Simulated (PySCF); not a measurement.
## Core-level calculation of CH3BCl4Si

The run: core-level calculation of CH3BCl4Si, SMILES ClB(Cl)[SiH2]C(Cl)Cl. Method and program: delta-SCF UKS B3LYP, pcX-2 on the ionised atom, pcseg-1 elsewhere, spin-free X2C (PySCF 2.14.0).

The run did not end well. Figures and captions count atoms from 1; the log counts them from 0 in places.

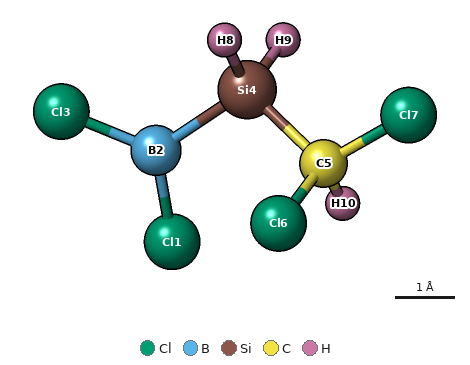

*The structure (ball-and-stick view, seen at a tilt; atoms are numbered from 1 in the order of the input).*

Bond lengths as drawn: B–Cl 1.74 to 1.75 Å, B–Si 2.02 Å, C–Cl 1.78 to 1.79 Å, C–H 1.10 Å, C–Si 1.91 Å and H–Si 1.49 to 1.50 Å.

### Outcome

| quantity | value |
| --- | --- |
| outcome | not converged |
| hardware | 1 CPU thread, shared host |
| wall time | 4.2 min |
| peak memory | 0.77 GiB |

### Diagnosis

The run did not converge. At least one of its steps failed, so the values that rest on that step are not results. Checks after the run noted: B1s on atom 1: valence filled by overlap, may be an excited ion; B1s on atom 1: not converged or hole moved.

### Input file
```
{"job": {"kind": "xps", "xc": "B3LYP"}, "charge": 0, "multiplicity": 1}
Cl    -2.579858    -1.471856    -0.501510
B     -2.145261     0.081205     0.174062
Cl    -3.415404     1.160929     0.689409
Si    -0.200979     0.628627     0.272978
C      0.842220    -0.956650     0.463250
Cl     0.332816    -1.762639     1.977698
Cl     2.581285    -0.579265     0.465645
H      0.094717     1.515526     1.432117
H      0.193461     1.306027    -1.001608
H      0.668507    -1.678524    -0.345560
```

The first line tells a small driver script what to run in PySCF; the rest is the geometry in Å.

Run as:
```bash
OMP_NUM_THREADS=1 python <driver script> task.json out
```

### Output
```
ground state, core basis on atom 0 (Cl), 175 functions
  cycle   1  E = -2200.87654918  |g| = 3.98e-01
  cycle   2  E = -2200.81150066  |g| = 6.49e-01
  cycle   3  E = -2200.92172484  |g| = 5.89e-02
  cycle   4  E = -2200.92250523  |g| = 2.42e-02
  cycle   5  E = -2200.92263101  |g| = 8.08e-03
  cycle   6  E = -2200.92265181  |g| = 2.03e-03
  cycle   7  E = -2200.92265103  |g| = 3.86e-04
  E(ground) = -2200.92222632 Eh
hole in Cl 1s of atom 0
  cycle   1  E = -2095.78148185  |g| = 5.52e+00
  cycle   2  E = -2095.97273370  |g| = 2.27e+00
  cycle   3  E = -2096.60362628  |g| = 9.00e-01
[... 287 cycles left out ...]
  cycle  11  E = -2097.05031998  |g| = 1.98e-04
  E(ion) = -2097.04982091 Eh   <S^2> = 0.7513   hole on atom = 1.000   binding energy = 2826.538 eV
hole in Cl 2p of atom 5
  cycle   1  E = -2192.86055064  |g| = 1.66e+00
  cycle   2  E = -2192.06162579  |g| = 1.62e+00
  cycle   3  E = -2193.04575610  |g| = 6.66e-01
  cycle   4  E = -2193.30978033  |g| = 1.91e-01
  cycle   5  E = -2193.32481938  |g| = 1.06e-01
  cycle   6  E = -2193.33003333  |g| = 2.37e-02
  cycle   7  E = -2193.33033847  |g| = 7.48e-03
  cycle   8  E = -2193.33037790  |g| = 1.74e-03
  cycle   9  E = -2193.33037928  |g| = 4.20e-04
  E(ion) = -2193.32989894 Eh   <S^2> = 0.7533   hole on atom = 1.001   binding energy = 206.623 eV
  2p3/2 = 205.905 eV   2p1/2 = 207.563 eV
```

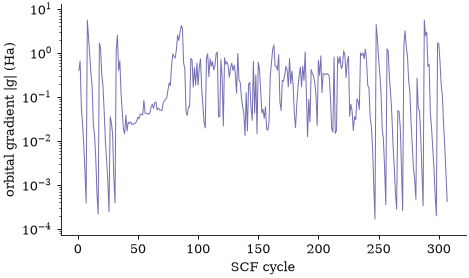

*Convergence of the self-consistent field: orbital gradient |g| against the SCF cycle.*

All cycles printed in the log are drawn one after another.

Hardware: one thread of Arm Neoverse V1. The machine was shared with other jobs.
